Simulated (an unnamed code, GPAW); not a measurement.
# Ballistic transport through a Li chain with one Cl atom in line, cheap and dear

How well does a Li chain with one Cl atom in line conduct at low bias, and how far do basis and functional move the answer?

Calculated with GPAW 26.7.0 and the unnamed code; unnamed-code plane waves; Landauer transmission by layers, zero bias, in the first sound run; inputs show where later runs differ.

**1. The structure**

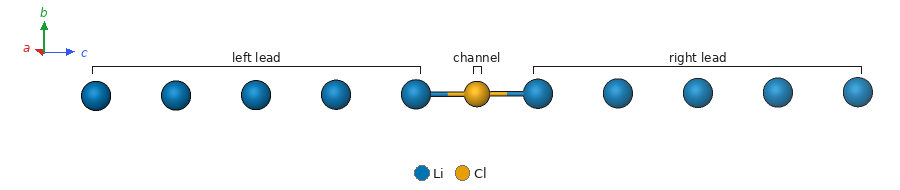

The starting structure, seen from the side, with the c axis across the page (lithium blue, chlorine orange).

The cell holds 11 atoms: 10 Li and 1 Cl. Its edges and angles: a = 9.000 Å, b = 9.000 Å, c = 31.048 Å, α = 90.0°, β = 90.0°, γ = 90.0°. Regions: left lead, 5 atoms (5 Li); channel, 1 atom (1 Cl); right lead, 5 atoms (5 Li). Vacuum lies along a and b. The structure is stacked along c, and the current runs across the ab planes.

**2. Plane-wave reference (PBE)**

A plane-wave run comes first: its basis does not favour the atoms, so it serves as the reference for the orbital bases.

Input file input.yaml:

```yaml
crystal:
  lattice:
    - [9.0, 0.0, 0.0]
    - [0.0, 9.0, 0.0]
    - [0.0, 0.0, 31.0476]
  atoms:
    - { symbol: Li, position: [0.5, 0.5, 0.0475076979] }
    - { symbol: Li, position: [0.5, 0.5, 0.1425230936] }
    - { symbol: Li, position: [0.5, 0.5, 0.2375384893] }
    - { symbol: Li, position: [0.5, 0.5, 0.332553885] }
    - { symbol: Li, position: [0.5, 0.5, 0.4275692807] }
    - { symbol: Cl, position: [0.5, 0.5, 0.5] }
    - { symbol: Li, position: [0.5, 0.5, 0.5724307193] }
    - { symbol: Li, position: [0.5, 0.5, 0.667446115] }
    - { symbol: Li, position: [0.5, 0.5, 0.7624615107] }
    - { symbol: Li, position: [0.5, 0.5, 0.8574769064] }
    - { symbol: Li, position: [0.5, 0.5, 0.9524923021] }
kpoints:
  mp_grid: { grid: [1, 1, 3] }
hamiltonian:
  xc: pbe
scf:
  occupations: { method: fermi_dirac, width: 0.1 }
output:
  transmission:
    leads: [[0, 1]]
    e_range: [-2, 2]
    de: 0.05
    kmesh: [1, 1]
    reduced_basis: true
  write_potential: true
  write_density: true
  volumetric_format: npy
```

Command:

```console
$ dft run input.yaml --threads 2 --pin off --max-ram 4096MiB --backend cpu --events-out ev --progress --plain --runs-dir out
```

Numbers of over 12 decimals in the logs are rounded to 6 here.

Log:

```text
Engine: dft, x86_64-unknown-linux-gnu
Pseudopotentials: kind: paw
Pseudopotential: Li, paw, valence charge 3, recommended cutoff 420 eV (normal), Li.paw
Pseudopotential: Cl, paw, valence charge 7, recommended cutoff 420 eV (normal), Cl.paw
Functional definition: PBE
  parameter kappa = 0.804
  parameter beta = 0.066725
  exchange = pbe_x(kappa = kappa, mu = beta*pi^2/3)
  correlation = pbe_c(beta = beta)
Crystal: 11 atoms, lattice volume = 2514.856 Å³
Basis set: ecut = 420 eV, 49003 PW (Γ)
Bands: 30, of which v1, the nominal top of the filled ones, is band 19 counted from 1 (18 counted from 0)
Symmetry: 16 space group operations
Space group: P4/mmm (ITA 123), of the structure as read, at distance tolerance 1.4e-4 Å
k-points: 2 of 3
Non-local potential: Li, projectors of the file, l = 0: 3, l = 1: 2, l = 2: 1
Non-local potential: Cl, projectors of the file, l = 0: 2, l = 1: 2, l = 2: 2
PAW form: soft (Blöchl's): semilocal exchange-correlation on the pseudo side does not see the compensation charge
PAW one-centre angular grid: Li, 110 points (default); XC on 64 Gauss nodes
PAW one-centre angular grid: Cl, 110 points (default); XC on 64 Gauss nodes
Initial density: superposition of atomic densities (neutral atoms: chi_scale 0, normalization atom), corrected by the library's trained network
Initial wavefunctions: pseudopotential atomic-orbital guess
Functional: x = pbe(κ = 0.804, μ = 0.219515), c = pbe(β = 0.066725)
SCF iter   1: F=—  HF=-3119.993022 eV  |F-HF|=—  |Δ(HF+E_count)|=         —  Δρ=1.49e-3  dr2=6.96e-1  ethr=1.77e-3  ⟨swp⟩=14.0  Hψ=464  notcnv=0
preconditioner: auto → LDOS  [metal: Δε(μ)=0.313 eV  Ē_g=2.758 eV  σ=0.100 eV  W_gap=0.47  n_scr=92 (ndim 8)  ℏωp=2.7 eV  f_vac=0.603  D(μ)=7.04/eV (n_scr^D=10)  β→1.0]
SCF iter   2: F=—  HF=-3119.959182 eV  |F-HF|=—  |Δ(HF+E_count)|=   3.38e-2  Δρ=7.94e-4  dr2=8.25e-2  ethr=1.77e-3  ⟨swp⟩=2.5  Hψ=94  notcnv=0
SCF iter   3: F=—  HF=-3119.952896 eV  |F-HF|=—  |Δ(HF+E_count)|=   6.29e-3  Δρ=4.07e-4  dr2=2.90e-2  ethr=2.23e-4  ⟨swp⟩=3.5  Hψ=94  notcnv=0
SCF iter   4: F=—  HF=-3119.951850 eV  |F-HF|=—  |Δ(HF+E_count)|=   1.05e-3  Δρ=1.77e-4  dr2=4.77e-3  ethr=7.84e-5  ⟨swp⟩=1.0  Hψ=60  notcnv=0
SCF iter   5: F=—  HF=-3119.951891 eV  |F-HF|=—  |Δ(HF+E_count)|=   4.14e-5  Δρ=9.60e-5  dr2=5.41e-4  ethr=1.29e-5  ⟨swp⟩=1.0  Hψ=60  notcnv=0
SCF iter   6: F=—  HF=-3119.951918 eV  |F-HF|=—  |Δ(HF+E_count)|=   2.63e-5  Δρ=3.21e-5  dr2=7.98e-5  ethr=1.46e-6  ⟨swp⟩=2.0  Hψ=78  notcnv=0
SCF iter   7: F=—  HF=-3119.951986 eV  |F-HF|=—  |Δ(HF+E_count)|=   6.81e-5  Δρ=8.15e-6  dr2=1.07e-5  ethr=2.16e-7  ⟨swp⟩=2.0  Hψ=66  notcnv=0
SCF iter   8: F=—  HF=-3119.951988 eV  |F-HF|=—  |Δ(HF+E_count)|=   2.17e-6  Δρ=4.01e-6  dr2=1.19e-6  ethr=2.89e-8  ⟨swp⟩=2.0  Hψ=73  notcnv=0
SCF iter   9: F=—  HF=-3119.951989 eV  |F-HF|=—  |Δ(HF+E_count)|=   5.20e-7  Δρ=1.50e-6  dr2=1.28e-7  ethr=3.21e-9  ⟨swp⟩=2.0  Hψ=70  notcnv=0
SCF iter  10: F=-3119.951989 eV  HF=-3119.951989 eV  |F-HF|=3.50e-9  |Δ(HF+E_count)|=   5.94e-8  Δρ=4.38e-7  dr2=1.13e-8  ethr=2.70e-10  ⟨swp⟩=8.0  Hψ=240  notcnv=0
SCF 1 converged in 10 iterations: F = -3119.951989 eV  dr2 = 1.13e-8
  greatest PAW one-centre occupation: 1.000 electrons in one spin orbital (limit 2), on the Li atom at site 6 (counted from 0), in its partial waves of l = 0
transmission: 39 of 234 steps passed
transmission: 78 of 234 steps passed
[...]
transmission: 234 of 234 steps passed
WARN: The output density's exchange-correlation potential varies sharply where the density is thin. Do not read a vacuum level from v_tot or v_xc, or from such a field of the output density. On a cell that repeats whose density bears no net charge and no dipole along the vacuum's axis use v_es (v_loc + v_h of the components); under efield.dipole_correction with no amplitude use v_es + v_field, which holds any externa [...]
SCF converged after 10 iterations
Free energy (F): -3119.951989 eV
Harris-Foulkes:  -3119.951989 eV  (|F-HF|=3.50e-9)
Internal energy: -3119.717405 eV  (E = F + TS)
E sigma→0 (E₀):  -3119.834697 eV
Entropy (-TS):   -0.234583 eV (-21.326 meV/atom)
Fermi energy:    -2.829806 eV
--- Per-component energies (eV) ---
  E_band       = -1122.558802
  E_kinetic    = 360.580662
  E_local      = -3180.144523  (includes V_loc(G=0)·N_el)
  E_nonlocal   = -304.264360
  E_hartree    = 1179.551273
  E_xc         = -195.697601
  E_vxc        = -235.473499  (∫ρ·V_xc dr)
  E_paw        = -869.046156  (= ΣΔE_a)
  E_vpaw       = -122.360262  (= ΣTr[D̂ρ^β])
  E_aug_tail   = 0.000228  (compensation charges beyond the density's cutoff)
  E_ewald      = -110.696929
  E_smearing   = -0.234583  (= −TS)
  E_closure    = -0.000000  (closes the sum)
  Σ components = -3119.951989   (vs F -3119.951989, Δ=0.00e0)
--- Band table (eV) ---
  k-point 0: bands = [... 15 lower, -3.4786, -3.3249, -3.0970, -2.8500, -2.5097, -2.1908, -1.8214, -1.5691, ... 7 higher]
  k-point 1: bands = [... 15 lower, -3.4815, -3.3186, -3.1083, -2.8337, -2.5307, -2.1671, -1.8425, -1.5594, ... 7 higher]
--- Transmission ---
  basis      : 717 plane waves across, 39 finite elements along
  points     : 1, standing for a mesh of 1 x 1
  energies   : 81 from -2.000000 to 2.000000 eV about the Fermi level, 0.050000 eV apart; the leads are filled to 0.000000 eV, and channels, transmission and decay are at 0.000000 eV
  crystal 0  : Li1, at the sites [0, 1], period 2.9500 Å, over 29.50 Å; its Hamiltonian steps by up to 31.1 meV: too much for a lead, lay more layers or, if its atoms are ordered, name the step of that order
    offset         : up to 0.0000 Å between an atom of the period and one for which it stands
    channels       : 1.000000e0 a spin
    conductance    : none, the energies end too early or step too widely for 300 K: set another output.transmission.e_range or a lower de, or, where they end at an eighth of basis.ecutwfc, a higher one
  junction   : crystal 0 to crystal 0, 0.00 to 28.10 Å
    transmission   : 1.408971e-2 a spin
    error estimate : 1.845202e-7 a spin from the reduction of the transverse basis, at the most 2.531896e-6 at 2.000000 eV
    conductance    : none, the energies end too early or step too widely for 300 K: set another output.transmission.e_range or a lower de, or, where they end at an eighth of basis.ecutwfc, a higher one
```

Elapsed: 2.9 min, on 2 threads of AMD EPYC 7R43, shared host; peak memory 1.7 GiB; 4.4 min of CPU time.

In the SCF lines HF is the Harris–Foulkes energy and dr2 the Hartree energy of the density residual, in eV; the loop may stop once dr2 is under the threshold and the program's other checks hold. Hψ counts applications of the Hamiltonian.

This run has no spin polarisation although its electron count is odd.

This step gave:

```
free energy                                             : -3119.9520 eV
smearing term TS                                        : 0.2346 eV
symmetry operations                                     : 16
lead level                                              : 0 eV from the Fermi level
transmission at the Fermi level (one spin)              : 0.01409
open channels of the lead at the Fermi level (one spin) : 1
step of the potential along the lead                    : 31.1 meV
offset of the lead                                      : 0 Å
```

One spin. Transmission, zone mean against energy, zero at the Fermi level:

```csv
energy (eV),"transmission, zone mean"
-2.0000,0
-1.7500,0
-1.5000,0
-1.2500,0
-1.0000,0
-0.7500,4.4e-4
-0.5000,0.00480
-0.2500,0.0101
0.0000,0.0141
0.2500,0.0163
0.5000,0.0185
0.7500,0.0205
0.8000,0.0207
1.0000,0.0191
1.2500,0.0102
1.5000,9.1e-4
1.7500,0.0188
2.0000,0.0377
```

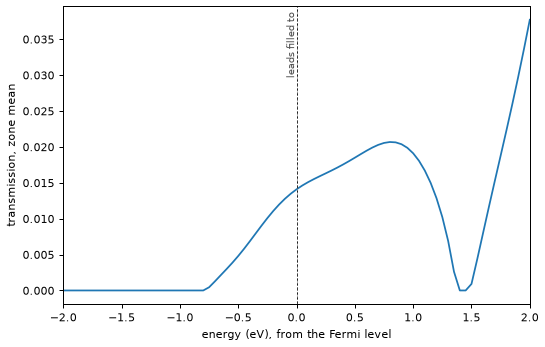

Transmission, zone mean against energy.

One spin. The open channels, zone mean by energy, zero at the Fermi level:

```csv
energy (eV),"open channels, zone mean"
-0.800,0
-0.600,1
-0.400,1
-0.200,1
0.000,1
0.200,1
0.400,1
0.600,1
0.800,1
1.000,1
1.200,1
1.400,0
1.600,2
1.800,2
2.000,2
```

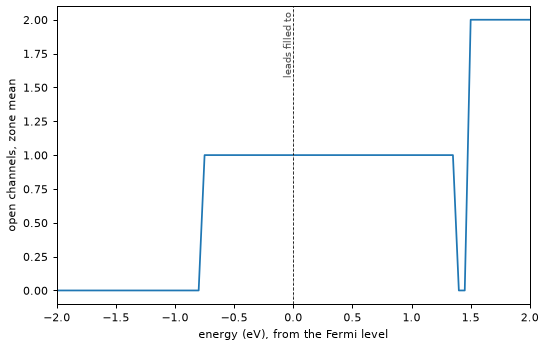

Open channels, zone mean, plotted against energy.

Crystal 0, spin -, k parallel (0, 0); distinct values, listed up to 1.5 1/Å. Im kz of the slowest decaying states against energy, zero at the Fermi level:

```csv
energy (eV),decay 1 (Å⁻¹),decay 2 (Å⁻¹),decay 3 (Å⁻¹),decay 4 (Å⁻¹)
-2.0000,0.642,0.961,1.18,1.21
-1.7500,0.575,0.926,1.15,1.18
-1.5000,0.497,0.890,1.12,1.15
-1.2500,0.402,0.852,1.09,1.13
-1.0000,0.275,0.812,1.05,1.10
-0.7500,0.770,1.02,1.07,1.21
-0.5000,0.726,0.984,1.03,1.18
-0.2500,0.679,0.947,1.00,1.15
0.0000,0.628,0.909,0.968,1.12
0.2500,0.573,0.870,0.934,1.09
0.5000,0.512,0.828,0.898,1.06
0.7500,0.443,0.785,0.861,1.03
1.0000,0.360,0.738,0.822,0.997
1.2500,0.251,0.688,0.781,0.964
1.5000,0.106,0.635,0.738,0.929
1.7500,0.170,0.576,0.692,0.893
2.0000,0.204,0.510,0.643,0.856
```

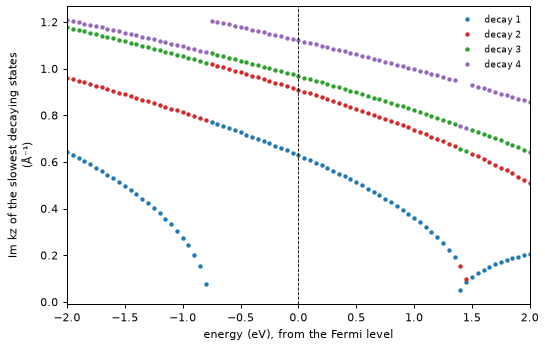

Im kz of the slowest decaying states against energy.

Crystal 0, spin -, k parallel (0, 0). Table of Re kz of states that move upwards by energy, zero at the Fermi level:

```csv
energy (eV),channel 1 (Å⁻¹),channel 2 (Å⁻¹)
-0.800,-,-
-0.600,0.256,-
-0.400,0.371,-
-0.200,0.460,-
0.000,0.536,-
0.200,0.605,-
0.400,0.669,-
0.600,0.731,-
0.800,0.792,-
1.000,0.856,-
1.200,0.930,-
1.400,-,-
1.600,0.174,0.174
1.800,0.289,0.289
2.000,0.370,0.370
```

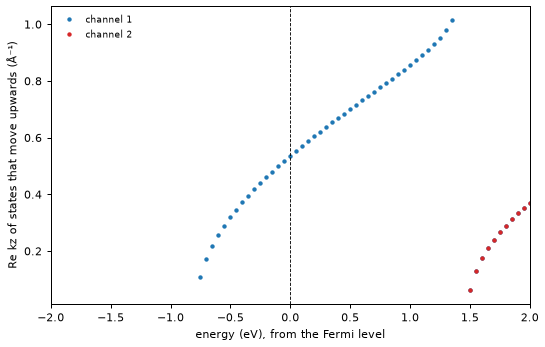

Re kz of states that move upwards, plotted against energy.

The electrostatic potential energy of an electron (with the applied field's), less the Fermi level, planar mean oscillates, so the rows of the table below give means over windows of 2.87 Å about each position, cut where the curve ends. Its maxima inside the range that stand out by 2 % of the span (Å: eV): 3.0: 3.22, 5.9: 3.23, 8.9: 3.22, 11.6: 3.19, 14.5: 3.26, 16.5: 3.26, 19.4: 3.19, 22.1: 3.22, 25.2: 3.23, 28.0: 3.22. Its minima: 1.4: 2.42, 4.5: 2.43, 7.3: 2.39, 10.3: 2.48, 13.2: 2.28, 15.5: 2.26, 17.8: 2.28, 20.7: 2.48, 23.7: 2.39, 26.6: 2.43, 29.6: 2.42.

Electrostatic potential energy of an electron (with the applied field's), less the Fermi level, planar mean against z; means over each step:

```csv
z (Å),"electrostatic potential energy of an electron (with the applied field's), less the Fermi level, planar mean (eV)"
1.44,2.89
4.30,2.90
7.17,2.87
10.04,2.93
12.91,2.81
15.78,2.87
18.65,2.82
21.52,2.93
24.39,2.88
27.26,2.90
30.13,2.81
```

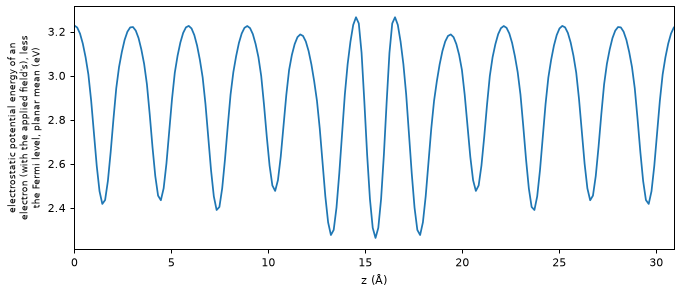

Electrostatic potential energy of an electron (with the applied field's), less the Fermi level, planar mean, plotted against z.

The valence density, planar mean oscillates, so the rows of the table below give means over windows of 2.87 Å about each position, cut where the curve ends. Its maxima inside the range that stand out by 2 % of the span (Å: e/Å³): 1.4: 0.0450, 4.5: 0.0453, 7.3: 0.0446, 10.3: 0.0459, 13.2: 0.0428, 15.7: 0.0587, 17.8: 0.0428, 20.7: 0.0459, 23.7: 0.0446, 26.6: 0.0453, 29.6: 0.0450. Its minima: 2.3: 0.00457, 6.6: 0.00463, 8.2: 0.00440, 12.5: 0.00397, 13.9: 0.00458, 17.1: 0.00458, 18.5: 0.00397, 22.9: 0.00440, 24.4: 0.00463, 28.7: 0.00457.

The valence density, planar mean by z; means over each step:

```csv
z (Å),"valence density, planar mean (e/Å³)"
1.44,0.0128
4.30,0.0128
7.17,0.0127
10.04,0.0131
12.91,0.0124
15.78,0.0330
18.65,0.0122
21.52,0.0129
24.39,0.0127
27.26,0.0128
30.13,0.0152
```

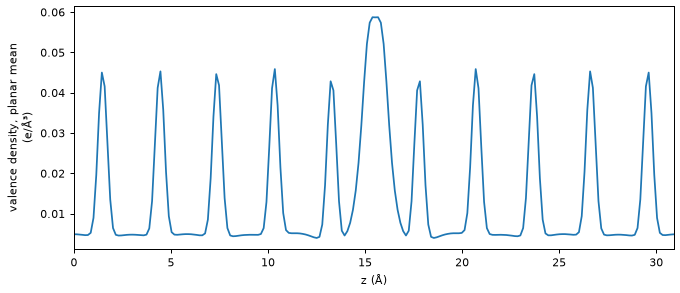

Valence density, planar mean against z.

T at the Fermi level is 0.0141; the potential still steps by 31.1 meV from one lead period to the next, more than the program accepts for a lead, so the cell is too short for a firm reference, and the program's own error estimates apply.

[end of part 1 of 3]

[Logs are printed without paths, hosts, clocks, repeated set-up lines and the standing remarks that a program may print on its own settings, such as how far it seeks lower states.]

[Hosts, paths, dates, database ids (printed as entryN), source tags and the programs' standing remarks are cut or masked in the printed files.]
